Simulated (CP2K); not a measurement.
# The O K edge of acetic anhydride in the gas phase

Acetic anhydride (C₄H₆O₃) as a free molecule: its O 1s excitations, computed by linear-response time-dependent DFT in CP2K (PBE with 45 % exact exchange, aug-cc-pVDZ basis) at a relaxed geometry; the core level is corrected by the GW2X method. Each line is drawn as a Gaussian of 0.4 eV full width. Dashed lines mark the ionisation thresholds.

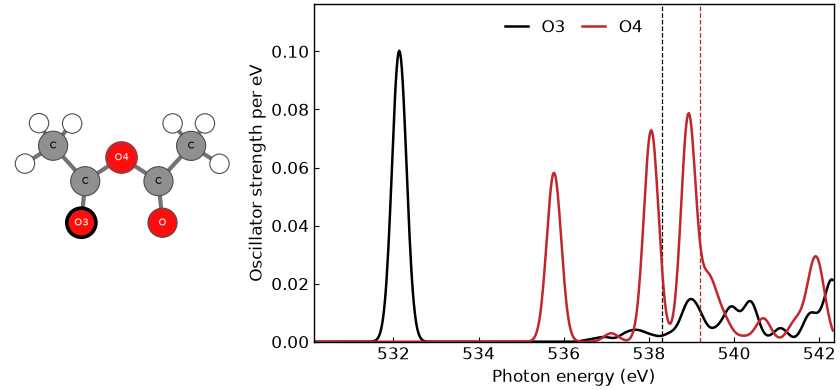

The first maxima lie at 532.1 eV for O3 (bonded to C) and 535.8 eV for O4 (bonded to two C). The level of O4 is the deepest: its ionisation energy, 539.2 eV, exceeds that of O3 by 0.9 eV. O3 stands for two atoms with the same bonds; the curves are for one atom. Measured lines are widened by vibrations, which aren't included, and lines and thresholds may lie up to about 3 eV away. Past the threshold the finite basis replaces the continuum by separate lines, which shouldn't be read one by one.

Cost of the run (CP2K, core-level spectrum, PBEh(45%), all-electron, C4H6O3, 13 atoms, basis aug-cc-pVDZ): 33 s of wall time on 2 threads of Arm Neoverse V2, shared host.
